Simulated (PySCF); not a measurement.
**Excited-state calculation of AlNH$_{5}$F**

The run: excited-state calculation of AlNH$_{5}$F, SMILES [NH3+][AlH2-][F]. Method and program: TDDFT PBE0/def2-SVPD, vertical, gas phase, core orbitals frozen in the response (PySCF 2.14.0).

The geometry comes from this level: GFN2-xTB.

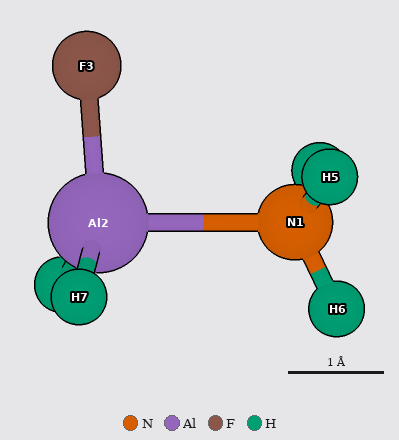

Fig. 1: The structure as given in the input (ball-and-stick view, seen at a tilt; atoms are numbered from 1 in the order of the input). Sticks mark near contacts.

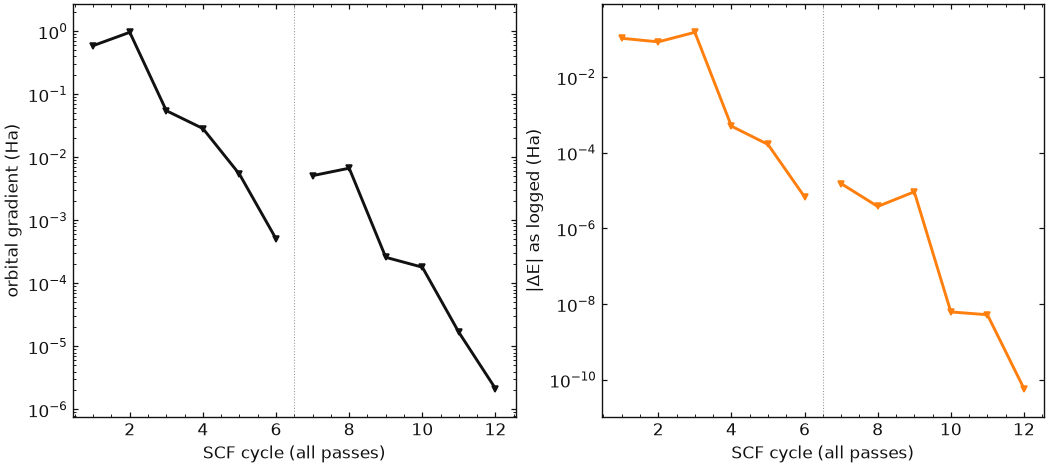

Fig. 2: Convergence of the self-consistent field: orbital gradient and size of the energy change against the SCF cycle. The dotted line marks the change from a coarse to the final integration grid. The first 6 cycles use a coarse grid, the final grid takes over at cycle 7, and the field converges after 12 cycles in all.

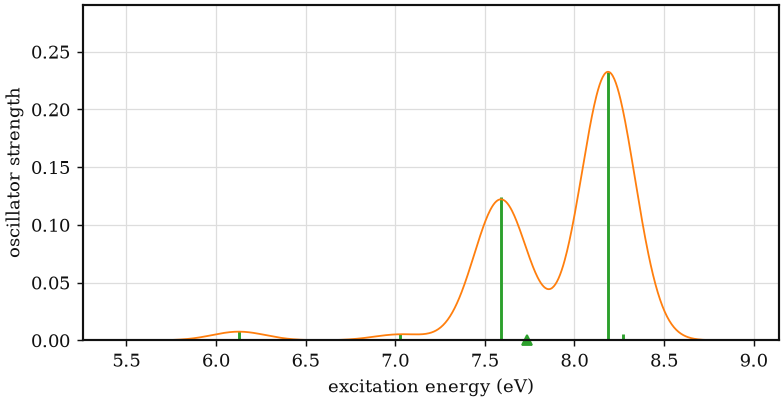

Fig. 3: Computed excitations as sticks (degenerate states added up, dark ones marked on the axis), with a Gaussian envelope of 0.35 eV full width at half maximum, scaled to the tallest. Of the 6 states the lowest lies at 6.13 eV (f = 0.008); the strongest line is at 8.19 eV, or 151 nm (f = 0.233).

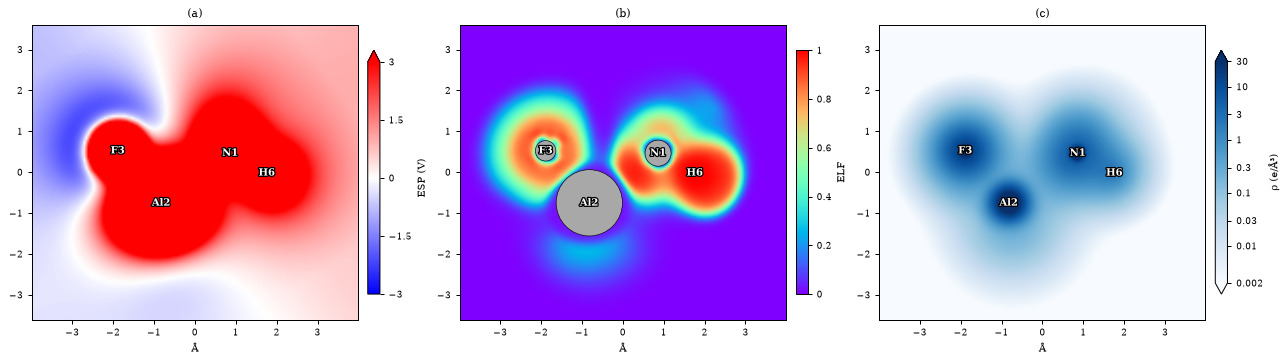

Fig. 4: (a) molecular electrostatic potential; (b) ELF; (c) total electron density on the plane of atoms Al2, N1 and H6. Grey discs, where drawn, cover atomic cores. Al–F (1.66 Å): ρ at the midpoint is about 0.8 e/Å³; the ELF peaks at about 0.85 in the valence shell of F, 0.5 Å from its nucleus, and is about 0.30 at the midpoint. Al–N (2.07 Å): ρ at the midpoint is about 0.46 e/Å³; the ELF peaks at about 0.95 in the valence shell of N, 0.7 Å from its nucleus, and is about 0.75 at the midpoint. N–H (1.02 Å): ρ at the midpoint is about 2.9 e/Å³, with its minimum of 2.3 e/Å³ about 0.8 Å from N; the ELF climbs to about 1 towards the hydrogen, as it does in any bond to H; a covalent bond by its length.

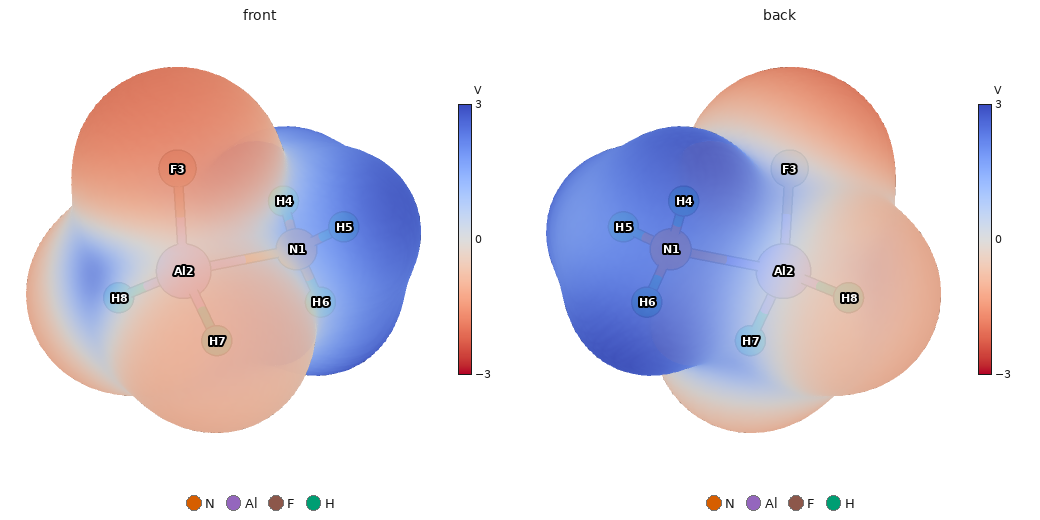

Fig. 5: The molecular electrostatic potential painted on the density surface at 0.002 e/bohr³, seen at a tilt and from behind; the colour scale runs from red (negative) to blue (positive).

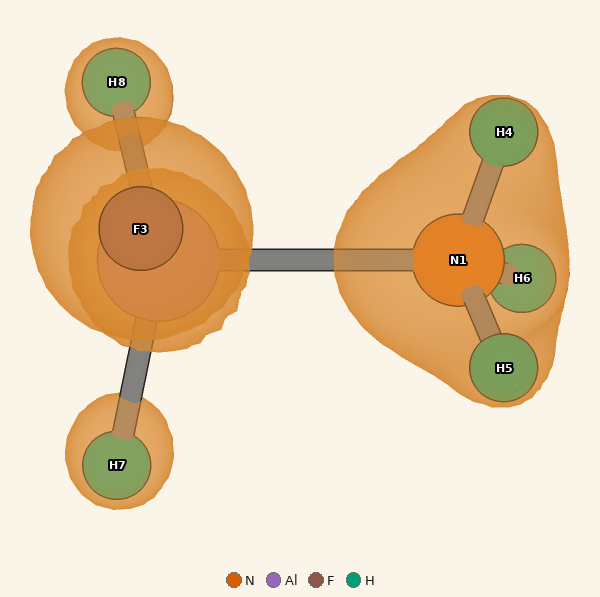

Fig. 6: Isosurface of the electron density at 0.8 e/Å³ (orange), seen from the side. At this value the surface falls into five separate pieces. It is pinched off along the Al–F (1.66 Å), Al–N (2.07 Å) and Al–H (1.54 Å) contacts. On the grid the lowest density along these lines, outside the cores, is 0.67 e/Å³ (Al–F, 1.66 Å), 0.33 e/Å³ (Al–N, 2.07 Å), 2.3 e/Å³ (N–H, 1.02 Å) and 0.57 e/Å³ (Al–H, 1.54 Å).

These pictures come from the run below.

Input file
```
{"job": {"kind": "uv", "xc": "PBE0", "basis": "def2-SVPD", "nstates": 6, "ntriplets": 2}, "charge": 0, "multiplicity": 1}
N     -0.988936    -0.019198    -0.064828
Al     1.082078    -0.060798     0.048029
F      1.218635     1.562695     0.369248
H     -1.346624     0.326229     0.824112
H     -1.250764     0.648566    -0.787955
H     -1.436038    -0.907529    -0.268622
H      1.440845    -0.518006    -1.382875
H      1.289861    -1.022546     1.238327
```

The first line tells a small driver script what to run in PySCF; the rest is the geometry in Å.

Command:
```bash
OMP_NUM_THREADS=1 python <driver script> task.json out
```

What the program printed
```
coarse grid: 6872 points
cycle   1  E = -399.5502596697  dE = -1.070e-01  |g| = 5.927e-01  |ddm| = 3.018e+00
cycle   2  E = -399.4641578770  dE =  8.610e-02  |g| = 9.650e-01  |ddm| = 1.123e+00
cycle   3  E = -399.6182499124  dE = -1.541e-01  |g| = 5.504e-02  |ddm| = 6.537e-01
cycle   4  E = -399.6187583586  dE = -5.084e-04  |g| = 2.869e-02  |ddm| = 7.195e-02
cycle   5  E = -399.6189252767  dE = -1.669e-04  |g| = 5.405e-03  |ddm| = 2.681e-02
cycle   6  E = -399.6189321493  dE = -6.873e-06  |g| = 5.094e-04  |ddm| = 6.058e-03
final grid: 61352 points
cycle   7  E = -399.6666028912  dE = -1.539e-05  |g| = 5.127e-03  |ddm| = 4.938e-02
cycle   8  E = -399.6665990678  dE =  3.823e-06  |g| = 6.732e-03  |ddm| = 9.071e-03
cycle   9  E = -399.6666084085  dE = -9.341e-06  |g| = 2.594e-04  |ddm| = 5.137e-03
cycle  10  E = -399.6666084147  dE = -6.218e-09  |g| = 1.808e-04  |ddm| = 2.779e-04
cycle  11  E = -399.6666084200  dE = -5.237e-09  |g| = 1.669e-05  |ddm| = 1.303e-04
cycle  12  E = -399.6666084200  dE = -5.832e-11  |g| = 2.141e-06  |ddm| = 2.619e-05
converged SCF energy = -399.6666084200

Static polarisability (au): isotropic 39.287, principal 36.906 39.217 41.738

Singlet excitations
state   eV       nm        f      main configurations
  1   6.1277    202.3   0.00767   H->L 0.98
  2   7.0294    176.4   0.00529   H->L+1 0.96
  3   7.5887    163.4   0.12406   H-1->L 0.98
  4   7.7337    160.3   0.00100   H->L+2 0.97
  5   8.1859    151.5   0.23262   H->L+3 0.98
  6   8.2721    149.9   0.00578   H->L+4 0.99

Triplet excitations (Tamm-Dancoff, eV): 5.9177 6.5756
```

Results in brief

```tsv
quantity	value
outcome	converged
total energy	−399.666608 hartree
HOMO	−7.60 eV
LUMO	−0.41 eV
dipole moment	5.42 D
mean polarisability	39.29 a.u.
lowest singlet excitation	6.13 eV
hardware	1 CPU thread, shared host
wall time	5.7 s
peak memory	0.45 GiB
```

Hardware: one thread of Intel Xeon Platinum 8488C. The machine was shared with other jobs.
